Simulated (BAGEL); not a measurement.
# PBE0/def2-SVP (density fitting with qzvpp-jkfit) run of C3H4FN (SMILES N#CCCF)

What is the energy change on altering one bond length of C3H4FN at PBE0/def2-SVP (density fitting with qzvpp-jkfit)? 

The calculation is run with BAGEL 1.2.2.

25 further runs of the same task are left out: 2 that didn't finish, 23 set aside as unsound or not needed.

## (1) The structure to begin with

C3H4FN has 9 atoms, charge 0, and is taken as a singlet. SMILES: `N#CCCF`. The coordinates come from a GFN2-xTB relaxation. This is one conformer, not always the lowest.

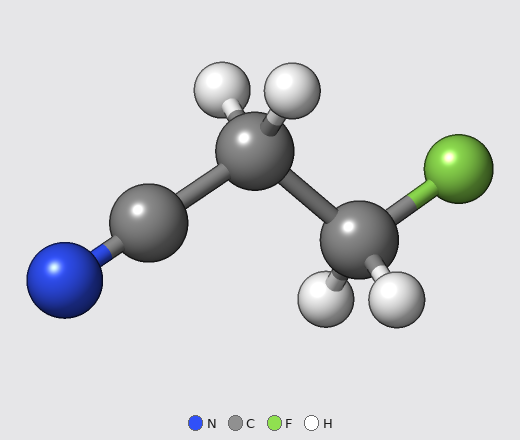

Viewed from a chosen angle; nitrogen blue, carbon grey, fluorine green, hydrogen white.

## (2) A single-point energy at PBE0/def2-SVP (density fitting with qzvpp-jkfit)

Input file job.json:

```json
{ "bagel": [

{
  "title": "molecule",
  "basis": "svp",
  "df_basis": "qzvpp-jkfit",
  "angstrom": true,
  "geometry": [
    { "atom": "N", "xyz": [      -1.148140,       1.962970,       1.293650 ] },
    { "atom": "C", "xyz": [      -0.476170,       1.103940,       0.954330 ] },
    { "atom": "C", "xyz": [       0.368960,       0.021630,       0.519890 ] },
    { "atom": "C", "xyz": [      -0.085650,      -0.507720,      -0.841540 ] },
    { "atom": "F", "xyz": [       0.736810,      -1.532580,      -1.227670 ] },
    { "atom": "H", "xyz": [       1.400560,       0.379370,       0.451330 ] },
    { "atom": "H", "xyz": [       0.328700,      -0.782560,       1.260780 ] },
    { "atom": "H", "xyz": [      -1.103020,      -0.910350,      -0.796110 ] },
    { "atom": "H", "xyz": [      -0.022050,       0.265290,      -1.614670 ] }
  ]
},

{ "title": "ks", "xc_func": "pbe0" },

{ "title": "print", "file": "orbitals.molden", "orbitals": true }

]}
```

On the command line:

```console
BAGEL_NUM_THREADS=1 BAGEL job.json > job.out
```

Output:

```text
* using 1 threads per process

  ===============================================================
  ===============================================================

  *** Geometry ***

  { "atom" : "N", "xyz" : [     -2.169670,      3.709476,      2.444644 ] },
  { "atom" : "C", "xyz" : [     -0.899831,      2.086144,      1.803422 ] },
  { "atom" : "C", "xyz" : [      0.697233,      0.040875,      0.982450 ] },
  { "atom" : "C", "xyz" : [     -0.161855,     -0.959452,     -1.590280 ] },
  { "atom" : "F", "xyz" : [      1.392369,     -2.896156,     -2.319960 ] },
  { "atom" : "H", "xyz" : [      2.646675,      0.716905,      0.852890 ] },
  { "atom" : "H", "xyz" : [      0.621153,     -1.478824,      2.382529 ] },
  { "atom" : "H", "xyz" : [     -2.084406,     -1.720312,     -1.504430 ] },
  { "atom" : "H", "xyz" : [     -0.041668,      0.501325,     -3.051284 ] },

  Number of auxiliary basis functions:      451

  Since a DF basis is specified, we compute 2- and 3-index integrals:
    o Being stored without compression. Storage requirement is 0.029 GB

  Number of basis functions:       90
  Number of electrons      :       38

    * METHOD: MOLECULE                             0.21

  *** Kohn-Sham DFT ***

    * Removing 17391 points whose weight is below 1.00e-10
    * Grid points: 116763

  === Nuclear Repulsion ===
   152.9597143854

       - DIIS with orbital gradients will be used.

  === KS iteration (pbe0 / svp) ===
      0       -235.71223908          0.13080703           0.35
      1       -167.87475221          0.21619232           0.34
      2       -179.22579944          0.20327193           0.33
      3       -221.57777142          0.24157588           0.34
      4       -258.52744026          0.09509337           0.33
      5       -251.94644443          0.12147597           0.34
      6       -270.10664357          0.03378379           0.35
      7       -270.29581756          0.03068892           0.34
      8       -270.76633211          0.00617307           0.34
      9       -270.77735387          0.00464206           0.34
     10       -270.78812821          0.00120784           0.35
     11       -270.78886712          0.00046352           0.34
     12       -270.78896889          0.00009159           0.33
     13       -270.78897156          0.00004890           0.35
     14       -270.78897265          0.00000764           0.35
     15       -270.78897268          0.00000288           0.35
     16       -270.78897268          0.00000196           0.36
     17       -270.78897268          0.00000059           0.35
     18       -270.78897268          0.00000007           0.34
     19       -270.78897268          0.00000002           0.35
     20       -270.78897268          0.00000001           0.34
    * SCF iteration converged.

    * Permanent dipole moment:
           (   -0.450995,     0.601905,     0.262545) a.u.

    * METHOD: KS                                   7.85

    * METHOD: PRINT                                0.02

  ===============================================================
```

Run time: 8.4 s. Hardware: 1 thread of Arm Neoverse V1, shared host; peak memory 0.47 GiB.

## (3) The distorted shape at the same level

Input file input.json:

```json
{ "bagel" : [

{
  "title" : "molecule",
  "basis" : "svp",
  "df_basis" : "qzvpp-jkfit",
  "angstrom" : "true",
  "geometry" : [
    { "atom" : "N", "xyz" : [      -1.271527,       2.116722,       1.351578 ] },
    { "atom" : "C", "xyz" : [      -0.599557,       1.257692,       1.012258 ] },
    { "atom" : "C", "xyz" : [       0.245573,       0.175382,       0.577818 ] },
    { "atom" : "C", "xyz" : [      -0.209037,      -0.353968,      -0.783612 ] },
    { "atom" : "F", "xyz" : [       0.736810,      -1.532580,      -1.227670 ] },
    { "atom" : "H", "xyz" : [       1.277173,       0.533122,       0.509258 ] },
    { "atom" : "H", "xyz" : [       0.205313,      -0.628808,       1.318708 ] },
    { "atom" : "H", "xyz" : [      -1.226407,      -0.756598,      -0.738182 ] },
    { "atom" : "H", "xyz" : [      -0.145437,       0.419042,      -1.556742 ] }
  ]
},

{ "title" : "ks", "xc_func" : "pbe0" },

{ "title" : "print", "file" : "orbitals.molden", "orbitals" : "true" }

]}
```

On the command line:

```console
BAGEL_NUM_THREADS=1 BAGEL input.json > input.out
```

Output:

```text
* using 1 threads per process

  ===============================================================
  ===============================================================

  *** Geometry ***

  { "atom" : "N", "xyz" : [     -2.402838,      4.000025,      2.554112 ] },
  { "atom" : "C", "xyz" : [     -1.132999,      2.376693,      1.912890 ] },
  { "atom" : "C", "xyz" : [      0.464066,      0.331424,      1.091918 ] },
  { "atom" : "C", "xyz" : [     -0.395023,     -0.668903,     -1.480812 ] },
  { "atom" : "F", "xyz" : [      1.392369,     -2.896156,     -2.319960 ] },
  { "atom" : "H", "xyz" : [      2.413507,      1.007455,      0.962358 ] },
  { "atom" : "H", "xyz" : [      0.387985,     -1.188275,      2.491997 ] },
  { "atom" : "H", "xyz" : [     -2.317573,     -1.429763,     -1.394962 ] },
  { "atom" : "H", "xyz" : [     -0.274836,      0.791875,     -2.941816 ] },

  Number of auxiliary basis functions:      451

  Since a DF basis is specified, we compute 2- and 3-index integrals:
    o Being stored without compression. Storage requirement is 0.029 GB

  Number of basis functions:       90
  Number of electrons      :       38

    * METHOD: MOLECULE                             0.21

  *** Kohn-Sham DFT ***

    * Removing 17045 points whose weight is below 1.00e-10
    * Grid points: 117109

  === Nuclear Repulsion ===
   148.2227129182

       - DIIS with orbital gradients will be used.

  === KS iteration (pbe0 / svp) ===
      0       -238.86187148          0.13150242           0.35
      1       -181.94491341          0.18648062           0.34
      2       -189.64951812          0.20948030           0.34
      3       -243.47618630          0.13104660           0.34
      4       -260.87697316          0.10794653           0.34
      5       -261.78938138          0.09754471           0.34
      6       -270.34570433          0.02894818           0.34
      7       -270.46809875          0.02406432           0.34
      8       -270.69266989          0.01130025           0.33
      9       -270.73711323          0.00832678           0.34
     10       -270.76272357          0.00349459           0.34
     11       -270.76879889          0.00021024           0.34
     12       -270.76882121          0.00003011           0.34
     13       -270.76882167          0.00000699           0.35
     14       -270.76882169          0.00000215           0.34
     15       -270.76882170          0.00000094           0.34
     16       -270.76882170          0.00000011           0.34
     17       -270.76882170          0.00000005           0.34
     18       -270.76882170          0.00000003           0.33
     19       -270.76882170          0.00000001           0.34
     20       -270.76882170          0.00000000           0.34
    * SCF iteration converged.

    * Permanent dipole moment:
           (   -0.263561,     0.335006,     0.126804) a.u.

    * METHOD: KS                                   7.82

    * METHOD: PRINT                                0.02

  ===============================================================
```

Run time: 8.4 s. Hardware: 1 thread of Arm Neoverse V1, shared host; peak memory 0.47 GiB.

## (4) Results

At PBE0/def2-SVP (density fitting with qzvpp-jkfit):

```
                                                         quantity          value
                                        first shape: total energy  -270.78897 Eh
                                       first shape: dipole moment         2.02 D
                                         first shape: HOMO energy       -9.57 eV
                                         first shape: LUMO energy        0.72 eV
                                       first shape: HOMO–LUMO gap       10.30 eV
                                    distorted shape: total energy  -270.76882 Eh
                                   distorted shape: dipole moment         1.13 D
                                     distorted shape: HOMO energy       -9.82 eV
                                     distorted shape: LUMO energy       -0.07 eV
                                   distorted shape: HOMO–LUMO gap        9.75 eV
energy change with the C4–F5 bond stretched from 1.370 to 1.575 Å       0.548 eV
```

In words: With the C4–F5 bond stretched from 1.370 to 1.575 Å the energy rises by 0.55 eV (12.6 kcal/mol). The first shape isn't relaxed at this level, so the change isn't measured from a minimum.
